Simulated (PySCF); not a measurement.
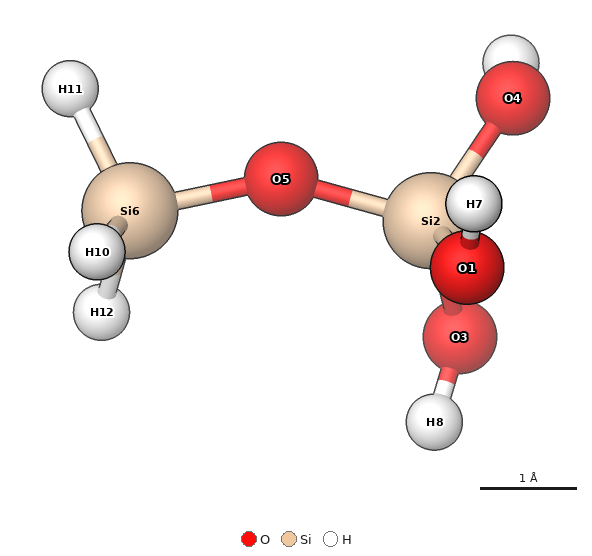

Fig. 1: The starting structure (ball-and-stick view, seen at a tilt; atoms are numbered from 1 in the order of the input).

Run report: Si2H6O4, geometry relaxation (part 1 of 2)

- system: Si2H6O4, SMILES O[Si](O)(O)O[SiH3]
- method: PBE0-D3(BJ)/def2-SVP geometry optimisation, gas phase (PySCF 2.14.0)

### The input
```
{"job": {"xc": "PBE0", "basis": "def2-SVP", "d3": "d3bj", "grid": 2, "kind": "geom", "shake": 0.01}, "charge": 0, "multiplicity": 1}
O     -1.692275     0.383275    -1.174828
Si    -0.943646    -0.444996    -0.042194
O     -0.565224    -1.890941    -0.653729
O     -1.874353    -0.622604     1.236006
O      0.392518     0.340692     0.447330
Si     1.880090     0.920452     0.205885
H     -2.167216     1.197637    -0.920955
H     -0.200285    -1.937367    -1.542213
H     -1.625136    -1.181995     1.972910
H      1.812005     1.980627    -0.782621
H      2.275085     1.398921     1.535286
H      2.746926    -0.171286    -0.263877
```

The first line tells a small driver script what to run in PySCF; the rest is the geometry in Å.

Command:
```bash
OMP_NUM_THREADS=1 python <driver script> task.json out
```

### What the program printed
```
step   0  E = -882.72943253  max force = 0.036104
step   1  E = -882.73805308  max force = 0.006021
step   2  E = -882.73827806  max force = 0.001368
step   3  E = -882.73833885  max force = 0.001098
step   4  E = -882.73847817  max force = 0.001748
step   5  E = -882.73865127  max force = 0.003262
step   6  E = -882.73891483  max force = 0.004876
step   7  E = -882.73911227  max force = 0.003883
step   8  E = -882.73929096  max force = 0.001157
step   9  E = -882.73934797  max force = 0.000775
step  10  E = -882.73943196  max force = 0.002111
step  11  E = -882.73958241  max force = 0.004011
step  12  E = -882.73986146  max force = 0.006351
step  13  E = -882.74010037  max force = 0.006942
step  14  E = -882.74056179  max force = 0.003479
step  15  E = -882.74086555  max force = 0.001192
step  16  E = -882.74093441  max force = 0.001000
step  17  E = -882.74104754  max force = 0.000900
step  18  E = -882.74114445  max force = 0.001576
step  19  E = -882.74121738  max force = 0.001748
step  20  E = -882.74129958  max force = 0.001624
step  21  E = -882.74132925  max force = 0.000594
step  22  E = -882.74134207  max force = 0.000476
step  23  E = -882.74135611  max force = 0.000921
step  24  E = -882.74138053  max force = 0.001683
step  25  E = -882.74142626  max force = 0.002313
step  26  E = -882.74151474  max force = 0.002369
step  27  E = -882.74160467  max force = 0.001414
step  28  E = -882.74165763  max force = 0.000408
step  29  E = -882.74168392  max force = 0.000708
step  30  E = -882.74170073  max force = 0.000675
step  31  E = -882.74172559  max force = 0.000537
step  32  E = -882.74173931  max force = 0.000301
optimisation converged
```

### Trajectory as extended XYZ (Å, eV, eV/Å), 33 frames, from step=0 to step=32
```
12
Properties=species:S:1:pos:R:3:forces:R:3 step=0 energy=-24020.29134
O    -1.6923    0.3833   -1.1748   -1.5089   1.8565  -1.1933
Si   -0.9436   -0.4450   -0.0422    1.2024  -0.3364   0.2845
O    -0.5652   -1.8909   -0.6537    0.3783  -1.0474  -0.5205
O    -1.8743   -0.6226    1.2360   -1.3520  -0.2468   1.4343
O     0.3925    0.3407    0.4473   -0.6314  -0.1839   0.2198
Si    1.8801    0.9204    0.2059    0.2863  -0.1794   0.3869
H    -2.1672    1.1976   -0.9210    0.4270  -0.6894  -0.2606
H    -0.2003   -1.9374   -1.5422   -0.0560  -0.0018   0.1121
H    -1.6251   -1.1820    1.9729    0.0668   0.0272  -0.0242
H     1.8120    1.9806   -0.7826    0.2003   0.6964  -0.5498
H     2.2751    1.3989    1.5353    0.5259   0.3204   0.2762
H     2.7469   -0.1713   -0.2639    0.4615  -0.2153  -0.1653
12
Properties=species:S:1:pos:R:3:forces:R:3 step=1 energy=-24020.52592
O    -1.7446    0.4305   -1.2063    0.1281  -0.2964  -0.1805
Si   -0.9613   -0.4199   -0.0427    0.1312  -0.0344  -0.0791
O    -0.5611   -1.8951   -0.6478   -0.0400   0.0249   0.0877
O    -1.9600   -0.5982    1.2413   -0.1090   0.0187   0.0306
O     0.3951    0.3806    0.4358    0.1578   0.0919   0.0966
Si    1.9223    0.9795    0.2174    0.0087  -0.0155  -0.0115
H    -2.1813    1.2370   -0.9432   -0.1536   0.3096   0.1061
H    -0.2288   -1.9296   -1.5466    0.0256   0.0057  -0.0790
H    -1.6489   -1.1072    1.9920    0.0620  -0.0204   0.0616
H     1.9119    2.0952   -0.7769   -0.0389  -0.0227  -0.0179
H     2.4598    1.5165    1.5058   -0.1127  -0.0764  -0.0225
H     2.8459   -0.0919   -0.2738   -0.0591   0.0151   0.0079
12
Properties=species:S:1:pos:R:3:forces:R:3 step=2 energy=-24020.53204
O    -1.7392    0.4238   -1.2151   -0.0364   0.0164  -0.0387
Si   -0.9567   -0.4195   -0.0438    0.0700  -0.0101  -0.0273
O    -0.5542   -1.8957   -0.6430   -0.0021  -0.0013  -0.0039
O    -1.9536   -0.5938    1.2447   -0.0704  -0.0184   0.0271
O     0.3966    0.3827    0.4385   -0.0135   0.0264   0.0646
Si    1.9187    0.9801    0.2147    0.0067   0.0001  -0.0137
H    -2.1769    1.2390   -0.9544    0.0283  -0.0232   0.0037
H    -0.2217   -1.9308   -1.5434   -0.0056   0.0046  -0.0021
H    -1.6301   -1.0910    1.9999    0.0355   0.0216   0.0040
H     1.8975    2.1023   -0.7716   -0.0020  -0.0092  -0.0095
H     2.4366    1.4921    1.5155   -0.0107  -0.0103   0.0093
H     2.8319   -0.0915   -0.2869    0.0001   0.0034  -0.0135
12
Properties=species:S:1:pos:R:3:forces:R:3 step=3 energy=-24020.53369
O    -1.7337    0.4144   -1.2233   -0.0346   0.0314  -0.0018
Si   -0.9549   -0.4217   -0.0432    0.0300  -0.0097  -0.0133
O    -0.5487   -1.8986   -0.6373    0.0113  -0.0067  -0.0135
O    -1.9560   -0.5922    1.2443   -0.0412  -0.0267  -0.0022
O     0.3941    0.3837    0.4455   -0.0565   0.0084   0.0525
Si    1.9138    0.9822    0.2150    0.0166  -0.0016  -0.0190
H    -2.1680    1.2329   -0.9657    0.0325  -0.0352  -0.0088
H    -0.2158   -1.9339   -1.5380   -0.0115   0.0015   0.0086
H    -1.6211   -1.0730    2.0055    0.0230   0.0291   0.0023
H     1.8834    2.1132   -0.7609    0.0061   0.0015  -0.0003
H     2.4352    1.4745    1.5212    0.0141   0.0061   0.0053
H     2.8207   -0.0840   -0.3080    0.0102   0.0018  -0.0098
12
Properties=species:S:1:pos:R:3:forces:R:3 step=4 energy=-24020.53748
O    -1.7136    0.3809   -1.2479   -0.0170   0.0519   0.0744
Si   -0.9501   -0.4329   -0.0396   -0.0723  -0.0107   0.0021
O    -0.5273   -1.9122   -0.6153    0.0344  -0.0045  -0.0162
O    -1.9704   -0.5919    1.2383    0.0436  -0.0477  -0.0639
O     0.3829    0.3851    0.4723   -0.0899  -0.0085   0.0296
Si    1.8955    0.9907    0.2157    0.0294  -0.0147  -0.0377
H    -2.1357    1.2106   -1.0038    0.0309  -0.0485  -0.0332
H    -0.1940   -1.9491   -1.5160   -0.0198  -0.0073   0.0181
H    -1.6043   -1.0080    2.0238   -0.0130   0.0413   0.0064
H     1.8342    2.1568   -0.7159    0.0117   0.0223   0.0211
H     2.4499    1.4188    1.5299    0.0452   0.0304  -0.0047
H     2.7817   -0.0512   -0.3864    0.0168  -0.0041   0.0040
12
Properties=species:S:1:pos:R:3:forces:R:3 step=5 energy=-24020.54219
O    -1.6801    0.3304   -1.2774    0.0160   0.0580   0.1248
Si   -0.9421   -0.4534   -0.0316   -0.1677  -0.0224   0.0094
O    -0.4900   -1.9342   -0.5796    0.0461   0.0068  -0.0137
O    -1.9929   -0.6003    1.2266    0.1394  -0.0586  -0.1034
O     0.3659    0.3847    0.5144   -0.0861  -0.0045   0.0131
Si    1.8667    1.0041    0.2140    0.0296  -0.0277  -0.0511
H    -2.0844    1.1758   -1.0575    0.0147  -0.0446  -0.0483
H    -0.1585   -1.9755   -1.4811   -0.0257  -0.0165   0.0198
H    -1.5973   -0.9051    2.0489   -0.0518   0.0435   0.0074
H     1.7592    2.2259   -0.6385    0.0126   0.0334   0.0386
H     2.4884    1.3390    1.5245    0.0580   0.0438  -0.0119
H     2.7140    0.0061   -0.5076    0.0151  -0.0112   0.0152
12
Properties=species:S:1:pos:R:3:forces:R:3 step=6 energy=-24020.54937
O    -1.6095    0.2437   -1.3152    0.0827   0.0572   0.1293
Si   -0.9216   -0.4949   -0.0116   -0.2507  -0.0630   0.0224
O    -0.4143   -1.9733   -0.5150    0.0375   0.0251  -0.0089
O    -2.0242   -0.6324    1.2057    0.2399  -0.0377  -0.1000
O     0.3389    0.3791    0.5947   -0.0579   0.0247  -0.0088
Si    1.8116    1.0291    0.2070    0.0208  -0.0329  -0.0457
H    -1.9839    1.1129   -1.1413   -0.0211  -0.0264  -0.0543
H    -0.0939   -2.0250   -1.4200   -0.0328  -0.0243   0.0129
H    -1.6200   -0.7137    2.0758   -0.0880   0.0172  -0.0017
H     1.6295    2.3424   -0.4802    0.0118   0.0316   0.0492
H     2.5738    1.2040    1.4735    0.0521   0.0468  -0.0170
H     2.5627    0.1255   -0.7182    0.0057  -0.0183   0.0226
12
Properties=species:S:1:pos:R:3:forces:R:3 step=7 energy=-24020.55474
O    -1.5453    0.1908   -1.3316    0.1078   0.0341   0.0856
Si   -0.9016   -0.5262    0.0067   -0.1958  -0.0732   0.0352
O    -0.3555   -1.9983   -0.4720    0.0206   0.0272   0.0060
O    -2.0352   -0.6706    1.1921    0.1997  -0.0067  -0.0663
O     0.3226    0.3741    0.6554   -0.0101   0.0505  -0.0357
Si    1.7700    1.0489    0.2023    0.0040  -0.0274  -0.0218
H    -1.9077    1.0707   -1.1934   -0.0441  -0.0032  -0.0397
H    -0.0543   -2.0611   -1.3826   -0.0349  -0.0198  -0.0026
H    -1.6662   -0.5911    2.0777   -0.0714  -0.0108  -0.0053
H     1.5469    2.4162   -0.3551    0.0040   0.0174   0.0354
H     2.6427    1.1256    1.4063    0.0219   0.0260  -0.0107
H     2.4324    0.2185   -0.8508   -0.0017  -0.0142   0.0199
12
Properties=species:S:1:pos:R:3:forces:R:3 step=8 energy=-24020.55960
O    -1.5114    0.1825   -1.3327    0.0595  -0.0157   0.0098
Si   -0.8921   -0.5365    0.0141   -0.0186  -0.0121   0.0193
O    -0.3312   -2.0034   -0.4617    0.0205   0.0186   0.0171
O    -2.0320   -0.6995    1.1842    0.0415   0.0022  -0.0178
O     0.3175    0.3783    0.6757    0.0371   0.0381  -0.0246
Si    1.7579    1.0603    0.2031   -0.0203  -0.0223   0.0037
H    -1.8916    1.0568   -1.2149   -0.0415   0.0171  -0.0034
H    -0.0563   -2.0767   -1.3793   -0.0277  -0.0081  -0.0213
H    -1.7021   -0.5767    2.0790   -0.0184  -0.0067   0.0037
H     1.5262    2.4436   -0.3101   -0.0079  -0.0005   0.0025
H     2.6734    1.1237    1.3769   -0.0194  -0.0129   0.0053
H     2.3906    0.2450   -0.8793   -0.0048   0.0023   0.0057
12
Properties=species:S:1:pos:R:3:forces:R:3 step=9 energy=-24020.56115
O    -1.5037    0.1825   -1.3326    0.0250  -0.0070  -0.0237
Si   -0.8870   -0.5362    0.0144    0.0399   0.0077   0.0065
O    -0.3202   -1.9995   -0.4643    0.0369   0.0089   0.0087
O    -2.0264   -0.7101    1.1802   -0.0282   0.0065   0.0117
O     0.3176    0.3849    0.6770    0.0141   0.0111  -0.0135
Si    1.7587    1.0648    0.2057   -0.0054  -0.0115   0.0180
H    -1.9054    1.0479   -1.2204   -0.0279   0.0029   0.0097
H    -0.0676   -2.0781   -1.3878   -0.0276  -0.0031  -0.0174
H    -1.7121   -0.5840    2.0796    0.0038  -0.0010   0.0042
H     1.5293    2.4496   -0.3045   -0.0076  -0.0058  -0.0092
H     2.6727    1.1294    1.3808   -0.0177  -0.0170   0.0077
H     2.3931    0.2463   -0.8730   -0.0052   0.0084  -0.0027
12
Properties=species:S:1:pos:R:3:forces:R:3 step=10 energy=-24020.56344
O    -1.4877    0.1730   -1.3373   -0.0144   0.0180  -0.0591
Si   -0.8733   -0.5374    0.0142    0.0853   0.0199  -0.0012
O    -0.2860   -1.9912   -0.4677    0.0620  -0.0038  -0.0011
O    -2.0154   -0.7299    1.1714   -0.1086   0.0080   0.0421
O     0.3156    0.3978    0.6848   -0.0344  -0.0268  -0.0077
Si    1.7570    1.0748    0.2140    0.0279   0.0059   0.0325
H    -1.9336    1.0179   -1.2339   -0.0078  -0.0214   0.0237
H    -0.0863   -2.0816   -1.4031   -0.0306   0.0025  -0.0081
H    -1.7291   -0.5773    2.0755    0.0317   0.0054   0.0003
H     1.5308    2.4658   -0.2803   -0.0032  -0.0074  -0.0161
H     2.6718    1.1240    1.3891   -0.0055  -0.0117   0.0057
H     2.3851    0.2618   -0.8717   -0.0022   0.0115  -0.0112
12
Properties=species:S:1:pos:R:3:forces:R:3 step=11 energy=-24020.56753
O    -1.4745    0.1609   -1.3490   -0.0663   0.0439  -0.0889
Si   -0.8503   -0.5335    0.0056    0.1170   0.0332  -0.0118
O    -0.2202   -1.9654   -0.4873    0.0993  -0.0170  -0.0093
O    -1.9930   -0.7592    1.1537   -0.2063   0.0043   0.0602
O     0.3114    0.4246    0.6875   -0.0973  -0.0769  -0.0014
Si    1.7625    1.0911    0.2374    0.0712   0.0249   0.0348
H    -2.0133    0.9510   -1.2530    0.0230  -0.0470   0.0426
H    -0.1352   -2.0851   -1.4370   -0.0342   0.0078   0.0061
H    -1.7445   -0.5748    2.0624    0.0678   0.0177  -0.0027
H     1.5515    2.4876   -0.2470    0.0063  -0.0039  -0.0135
H     2.6580    1.1191    1.4277    0.0153   0.0024   0.0013
H     2.3966    0.2812   -0.8460    0.0042   0.0107  -0.0173
12
Properties=species:S:1:pos:R:3:forces:R:3 step=12 energy=-24020.57512
O    -1.4736    0.1522   -1.3748   -0.1351   0.0693  -0.1098
Si   -0.8135   -0.5158   -0.0244    0.1205   0.0516  -0.0276
O    -0.1015   -1.8987   -0.5469    0.1530  -0.0269   0.0090
O    -1.9512   -0.8001    1.1151   -0.3266  -0.0200   0.0517
O     0.3039    0.4747    0.6756   -0.1540  -0.1386  -0.0275
Si    1.7814    1.1189    0.2885    0.1188   0.0460   0.0287
H    -2.1761    0.8025   -1.2852    0.0681  -0.0592   0.0750
H    -0.2410   -2.1075   -1.4748   -0.0288   0.0129   0.0257
H    -1.7523   -0.5770    2.0265    0.1088   0.0331  -0.0033
H     1.6089    2.5265   -0.1777    0.0180   0.0034   0.0001
H     2.6225    1.1031    1.5178    0.0460   0.0244  -0.0032
H     2.4415    0.3187   -0.7846    0.0114   0.0041  -0.0187
12
Properties=species:S:1:pos:R:3:forces:R:3 step=13 energy=-24020.58163
O    -1.5282    0.1868   -1.4009   -0.1783   0.0645  -0.0953
Si   -0.7919   -0.4712   -0.0853    0.0751   0.0516  -0.0510
O     0.0006   -1.7894   -0.6623    0.1277  -0.0495   0.0503
O    -1.9123   -0.8181    1.0581   -0.3570  -0.0544   0.0031
O     0.3049    0.5282    0.6191   -0.1566  -0.1193  -0.0535
Si    1.8222    1.1384    0.3554    0.1120   0.0493   0.0121
H    -2.3820    0.6176   -1.2989    0.1103  -0.0243   0.1119
H    -0.3638   -2.1410   -1.4799    0.0162   0.0064   0.0227
H    -1.7145   -0.6289    1.9772    0.1297   0.0306  -0.0044
H     1.7134    2.5469   -0.1256    0.0286   0.0120   0.0228
H     2.5457    1.1006    1.6570    0.0721   0.0438  -0.0052
H     2.5548    0.3275   -0.6590    0.0201  -0.0107  -0.0135
12
Properties=species:S:1:pos:R:3:forces:R:3 step=14 energy=-24020.59418
O    -1.5817    0.2197   -1.3931   -0.0776   0.0079  -0.0532
Si   -0.8124   -0.4555   -0.1043    0.0281  -0.0051  -0.0290
O    -0.0381   -1.7870   -0.6805    0.0565   0.0059  -0.0271
O    -1.9317   -0.7780    1.0545   -0.1789   0.0087  -0.0118
O     0.3197    0.5186    0.5740   -0.1135  -0.0344   0.0219
Si    1.8498    1.1181    0.3613    0.0476   0.0074  -0.0274
H    -2.4257    0.6524   -1.2349    0.0703  -0.0130   0.0713
H    -0.3828   -2.1119   -1.5175    0.0000  -0.0225   0.0306
H    -1.6602   -0.6861    1.9707    0.0738   0.0073  -0.0066
H     1.7708    2.4950   -0.2092    0.0203   0.0167   0.0345
H     2.5032    1.1574    1.6996    0.0572   0.0383  -0.0047
H     2.6379    0.2548   -0.5654    0.0161  -0.0173   0.0014
12
Properties=species:S:1:pos:R:3:forces:R:3 step=15 energy=-24020.60245
O    -1.5865    0.2115   -1.4081    0.0171  -0.0373  -0.0358
Si   -0.8099   -0.4566   -0.1184    0.0078  -0.0274  -0.0122
O     0.0011   -1.7774   -0.6732   -0.0372   0.0613  -0.0225
O    -1.9541   -0.7730    1.0252    0.0117   0.0312  -0.0055
O     0.3084    0.5228    0.5761   -0.0203   0.0271   0.0231
Si    1.8440    1.1217    0.3664    0.0036  -0.0201  -0.0354
H    -2.4311    0.6252   -1.2100    0.0015   0.0220   0.0191
H    -0.3681   -2.1580   -1.4755    0.0061  -0.0372   0.0205
H    -1.6653   -0.6426    1.9327    0.0001  -0.0290   0.0128
H     1.7698    2.5208   -0.1478   -0.0030   0.0064   0.0234
H     2.5271    1.1153    1.6911    0.0170   0.0110   0.0018
H     2.6136    0.2879   -0.6034   -0.0044  -0.0082   0.0108
12
Properties=species:S:1:pos:R:3:forces:R:3 step=16 energy=-24020.60432
O    -1.5811    0.2081   -1.4173    0.0172  -0.0373  -0.0091
Si   -0.8092   -0.4551   -0.1221    0.0101  -0.0371   0.0058
O     0.0083   -1.7758   -0.6664   -0.0253   0.0514  -0.0169
O    -1.9599   -0.7687    1.0172    0.0309   0.0408  -0.0072
O     0.3045    0.5258    0.5788    0.0070   0.0305   0.0107
Si    1.8413    1.1238    0.3657   -0.0077  -0.0137  -0.0162
H    -2.4221    0.6260   -1.2127   -0.0104   0.0306  -0.0001
H    -0.3690   -2.1848   -1.4506    0.0021  -0.0258   0.0192
H    -1.6701   -0.6362    1.9245   -0.0110  -0.0328   0.0031
H     1.7650    2.5346   -0.1150   -0.0046   0.0012   0.0083
H     2.5441    1.0942    1.6806   -0.0029  -0.0047  -0.0017
H     2.5971    0.3056   -0.6276   -0.0053  -0.0031   0.0042
12
Properties=species:S:1:pos:R:3:forces:R:3 step=17 energy=-24020.60740
O    -1.5727    0.2096   -1.4365   -0.0025  -0.0276   0.0463
Si   -0.8090   -0.4455   -0.1319   -0.0067  -0.0317   0.0275
O     0.0169   -1.7671   -0.6557    0.0222   0.0128   0.0059
O    -1.9720   -0.7486    0.9992    0.0377   0.0392  -0.0216
O     0.3009    0.5351    0.5761    0.0371   0.0327  -0.0115
Si    1.8415    1.1267    0.3633   -0.0212  -0.0024   0.0241
H    -2.4065    0.6391   -1.2237   -0.0056   0.0333  -0.0309
H    -0.3844   -2.2454   -1.3865   -0.0143  -0.0038   0.0045
H    -1.6775   -0.6488    1.9095   -0.0175  -0.0285  -0.0065
H     1.7678    2.5593   -0.0475   -0.0027  -0.0073  -0.0205
H     2.5723    1.0430    1.6616   -0.0244  -0.0255  -0.0059
H     2.5717    0.3401   -0.6727   -0.0022   0.0089  -0.0116
```

Time and hardware: the PBE0-D3(BJ)/def2-SVP geometry optimisation behind this (12 atoms in its input) took 4.5 min of wall time on one thread of Arm Neoverse V1, with a peak memory of 0.65 GiB. The host was shared with other jobs.
